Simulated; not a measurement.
# C6H12O (n-butyl vinyl ether): MP2/cc-pVDZ (start density atoms)

Aim: the vertical singlet–triplet gap of C6H12O (n-butyl vinyl ether) at MP2/cc-pVDZ (start density atoms), from 2 runs. 

The calculation is run with an electronic-structure code.

1 further run of the same task is left out (set aside as unsound or not needed). Runs told in other sessions of the task aren't counted.

## 1. Starting point

C6H12O has 19 atoms, charge 0, and is taken as a singlet. As SMILES, `C=COCCCC`. Geometry: relaxed at PBE0-D4/def2-TZVP. This is one conformer, not always the lowest.

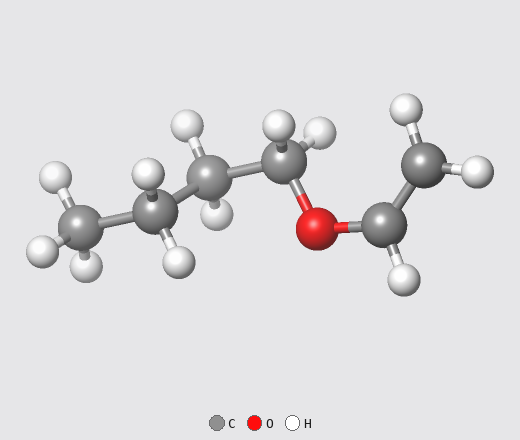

Viewed from a chosen angle; carbon grey, oxygen red, hydrogen white.

## 2. Energy and forces at MP2/cc-pVDZ (start density atoms)

File molecule.yaml:

```yaml
crystal:
  periodic: [false, false, false]
  atoms:
    - symbol: C
      position_ang: [3.414240, -0.324870, -0.079960]
    - symbol: C
      position_ang: [2.455610, -0.400600, -0.999210]
    - symbol: O
      position_ang: [1.163470, -0.055510, -0.881370]
    - symbol: C
      position_ang: [0.749550, 0.455090, 0.372190]
    - symbol: C
      position_ang: [-0.726340, 0.761020, 0.303330]
    - symbol: C
      position_ang: [-1.596260, -0.467940, 0.094160]
    - symbol: C
      position_ang: [-3.074990, -0.130800, 0.022050]
    - symbol: H
      position_ang: [4.411270, -0.647920, -0.344440]
    - symbol: H
      position_ang: [3.253820, 0.044160, 0.923460]
    - symbol: H
      position_ang: [2.654060, -0.775970, -1.997840]
    - symbol: H
      position_ang: [0.958980, -0.288550, 1.153290]
    - symbol: H
      position_ang: [1.329180, 1.357460, 0.604070]
    - symbol: H
      position_ang: [-0.900220, 1.483200, -0.502040]
    - symbol: H
      position_ang: [-1.008790, 1.261320, 1.236710]
    - symbol: H
      position_ang: [-1.417060, -1.176540, 0.911390]
    - symbol: H
      position_ang: [-1.284250, -0.974230, -0.823550]
    - symbol: H
      position_ang: [-3.282730, 0.550220, -0.808090]
    - symbol: H
      position_ang: [-3.683220, -1.026090, -0.124170]
    - symbol: H
      position_ang: [-3.416330, 0.356520, 0.940020]
basis:
  gaussian: {orbitals: cc-pVDZ}
total_charge: 0
hamiltonian: {pseudopotentials: {relativity: none}}
correlation: {method: mp2, electrons: all}
output: {forces: true}
```

On the command line:

```sh
$ dft run molecule.yaml --threads 4 --pin off --max-ram 12180MiB --events-out events.jsonl --progress --plain --runs-dir runs
```

The log of the run, shortened:

```text
Warning: RAYON_NUM_THREADS=4 ignored (pool sized by the plan → 4); use --threads N
Functional definition: HF
  name "HF"
[...]
1429 factors; integrals over basis functions are off by at most 1.1e-3 eV
[...]
mean field -8409.67465486 eV, -309.0498432840 hartree, gradient 1.7e-6 eV, S^2 0.000000; 0 other end points of the search recorded, 0 dependent functions left out
reference -8409.67465486 eV, -309.0498432840 hartree; 28, 28 occupied and 130, 130 virtual orbitals, 1429 factors
second order -28.42588919 eV of doubles, -0.00000000 eV of singles
[...]
Total energy: -8438.10054406 eV, -310.0944754441 hartree
Atom 0 at     3.414240    -0.324870    -0.079960 Å, force     0.670426     0.057832     0.651744 eV/Å
Atom 1 at     2.455610    -0.400600    -0.999210 Å, force    -0.324753    -0.092211    -0.488313 eV/Å
Atom 2 at     1.163470    -0.055510    -0.881370 Å, force    -0.778771     0.022449    -0.445451 eV/Å
Atom 3 at     0.749550     0.455090     0.372190 Å, force     0.154947    -0.004235     0.086917 eV/Å
Atom 4 at    -0.726340     0.761020     0.303330 Å, force    -0.027816    -0.047167    -0.040833 eV/Å
Atom 5 at    -1.596260    -0.467940     0.094160 Å, force     0.017632     0.029424    -0.011232 eV/Å
Atom 6 at    -3.074990    -0.130800     0.022050 Å, force     0.002583    -0.002528     0.001651 eV/Å
Atom 7 at     4.411270    -0.647920    -0.344440 Å, force     0.332297    -0.113357    -0.106171 eV/Å
Atom 8 at     3.253820     0.044160     0.923460 Å, force    -0.058733     0.121316     0.324301 eV/Å
Atom 9 at     2.654060    -0.775970    -1.997840 Å, force     0.058747    -0.118358    -0.315831 eV/Å
Atom 10 at     0.958980    -0.288550     1.153290 Å, force     0.042082    -0.190344     0.256159 eV/Å
Atom 11 at     1.329180     1.357460     0.604070 Å, force     0.164099     0.268963     0.097835 eV/Å
Atom 12 at    -0.900220     1.483200    -0.502040 Å, force    -0.029290     0.196568    -0.248790 eV/Å
Atom 13 at    -1.008790     1.261320     1.236710 Å, force    -0.083388     0.135839     0.284075 eV/Å
Atom 14 at    -1.417060    -1.176540     0.911390 Å, force     0.052848    -0.199341     0.249216 eV/Å
Atom 15 at    -1.284250    -0.974230    -0.823550 Å, force     0.117236    -0.133610    -0.280939 eV/Å
Atom 16 at    -3.282730     0.550220    -0.808090 Å, force    -0.045219     0.199953    -0.244318 eV/Å
Atom 17 at    -3.683220    -1.026090    -0.124170 Å, force    -0.180672    -0.271366    -0.043414 eV/Å
Atom 18 at    -3.416330     0.356520     0.940020 Å, force    -0.084256     0.140172     0.273393 eV/Å
Dipole moment:    -0.071022     0.054366     0.139300 e Å
```

Wall time 4.2 s (4 threads of Arm Neoverse V2, shared host); peak memory 0.54 GiB.

## 3. The triplet

molecule.yaml, as its differences from that of step 2:

```diff
@@ -1 +1,3 @@
+basis:
+  gaussian: {orbitals: cc-pVDZ}
 crystal:
@@ -41,7 +43,6 @@
       position_ang: [-3.416330, 0.356520, 0.940020]
-basis:
-  gaussian: {orbitals: cc-pVDZ}
 total_charge: 0
-hamiltonian: {pseudopotentials: {relativity: none}}
 correlation: {method: mp2, electrons: all}
 output: {forces: true}
+hamiltonian: {pseudopotentials: {relativity: none}}
+magnetization: {spin_polarized: false, initial_magnetization: 2}
```

On the command line:

```sh
$ dft run molecule.yaml --threads 4 --pin off --max-ram 12180MiB --events-out events.jsonl --progress --plain --runs-dir runs
```

The log of the run, shortened:

```text
Warning: RAYON_NUM_THREADS=4 ignored (pool sized by the plan → 4); use --threads N
[... 2 set-up lines as earlier in the session ...]
[...]
1429 factors; integrals over basis functions are off by at most 1.1e-3 eV
[...]
mean field -8405.65830056 eV, -308.9022449857 hartree, gradient 8.1e-6 eV, S^2 2.000000; 0 other end points of the search recorded, 0 dependent functions left out
[...]
reference -8405.65830056 eV, -308.9022449857 hartree; 29, 27 occupied and 129, 131 virtual orbitals, 1429 factors
second order -27.40221476 eV of doubles, -0.14575388 eV of singles
[...]
Total energy: -8433.20626920 eV, -309.9146141606 hartree
Atom 0 at     3.414240    -0.324870    -0.079960 Å, force     6.967848     0.763231     7.338949 eV/Å
Atom 1 at     2.455610    -0.400600    -0.999210 Å, force    -6.247960    -1.250474    -8.270275 eV/Å
Atom 2 at     1.163470    -0.055510    -0.881370 Å, force    -0.870812     0.221281     0.100290 eV/Å
[...]
Atom 9 at     2.654060    -0.775970    -1.997840 Å, force    -0.058275    -0.023120    -0.116422 eV/Å
Atom 10 at     0.958980    -0.288550     1.153290 Å, force    -0.093055    -0.129026     0.262922 eV/Å
Atom 11 at     1.329180     1.357460     0.604070 Å, force     0.020007     0.284315     0.115109 eV/Å
Atom 12 at    -0.900220     1.483200    -0.502040 Å, force    -0.017587     0.191763    -0.253502 eV/Å
Atom 13 at    -1.008790     1.261320     1.236710 Å, force    -0.087562     0.136093     0.282702 eV/Å
Atom 14 at    -1.417060    -1.176540     0.911390 Å, force     0.052997    -0.198510     0.249821 eV/Å
Atom 15 at    -1.284250    -0.974230    -0.823550 Å, force     0.117131    -0.134913    -0.280972 eV/Å
Atom 16 at    -3.282730     0.550220    -0.808090 Å, force    -0.044519     0.198839    -0.244036 eV/Å
Atom 17 at    -3.683220    -1.026090    -0.124170 Å, force    -0.177929    -0.270826    -0.043655 eV/Å
Atom 18 at    -3.416330     0.356520     0.940020 Å, force    -0.084696     0.140337     0.273717 eV/Å
Dipole moment:    -0.039643     0.081978     0.250169 e Å
```

Wall time 11 s (4 threads of Arm Neoverse V2, shared host); peak memory 0.86 GiB.

## 4. Results

At MP2/cc-pVDZ (start density atoms):

| quantity | value |
| --- | --- |
| singlet: total energy | -310.09448 Eh |
| singlet: dipole moment (correlated density) | 0.80 D |
| singlet: correlation energy | -1044.6 mEh |
| singlet: largest force on an atom | 0.937 eV/Å |
| triplet: total energy | -309.91461 Eh |
| triplet: dipole moment (correlated density) | 1.28 D |
| triplet: correlation energy | -1012.4 mEh |
| triplet: ⟨S²⟩ of the reference determinant | 2.000 |
| triplet: largest force on an atom | 10.440 eV/Å |
| vertical energy of the triplet above the singlet | 4.894 eV |

At this shape the triplet lies 4.89 eV (113 kcal/mol) above the singlet. The largest force (singlet) is 0.94 eV/Å: the shape isn't a stationary point for this species at this level.
